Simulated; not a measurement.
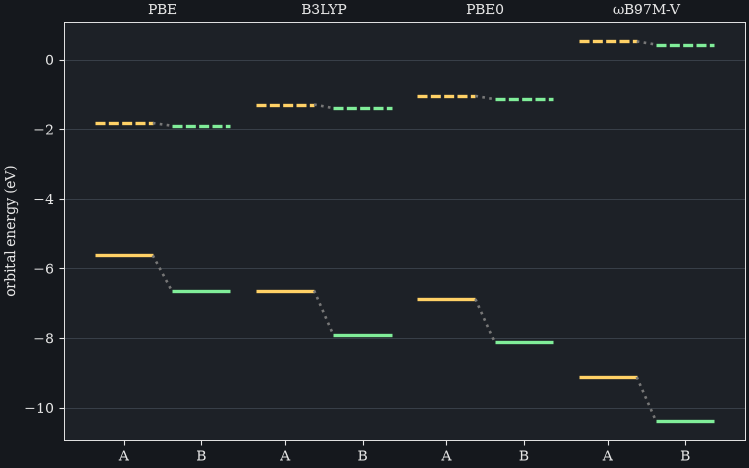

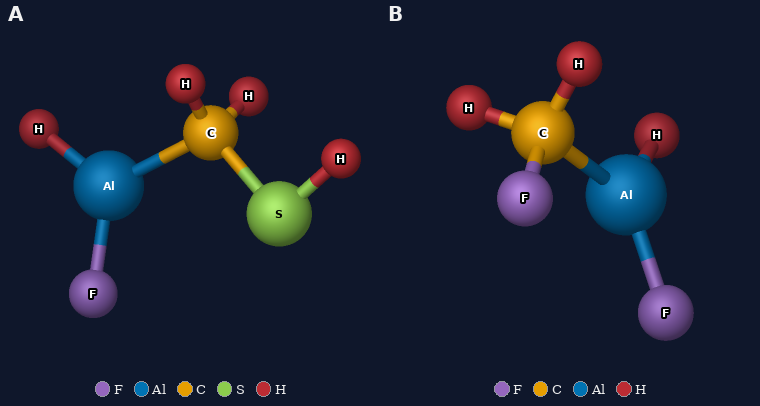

One change: A, CH₄AlFS (SMILES [F][AlH][CH2]S), becomes B, CH₃AlF₂ (SMILES F[CH2][AlH][F]). SH on C is replaced by F. HOMO (solid) and LUMO (dashed) computed in def2-TZVPP at PBE0-D4/def2-TZVP geometries, both minima by their frequencies, gas phase. Empty levels above zero depend strongly on the basis.

What does the change do to HOMO and LUMO?

PBE: the HOMO falls by 1.03 eV, the LUMO falls by 0.08 eV, and the separation goes from 3.80 to 4.76 eV. B3LYP: the HOMO falls by 1.29 eV, the LUMO falls by 0.10 eV, and the separation goes from 5.34 to 6.53 eV. PBE0: the HOMO falls by 1.24 eV, the LUMO falls by 0.09 eV, and the separation goes from 5.84 to 6.98 eV. ωB97M-V: the HOMO falls by 1.27 eV, the LUMO falls by 0.09 eV, and the separation goes from 9.64 to 10.82 eV.

Do the functionals agree on the effect?

They agree on the direction for both levels; the HOMO shift lies between −1.29 and −1.03 eV and the LUMO shift between −0.10 and −0.08 eV, while the separations themselves differ by up to 6.1 eV between functionals.

Known limits of this run: one conformer of each flexible molecule.
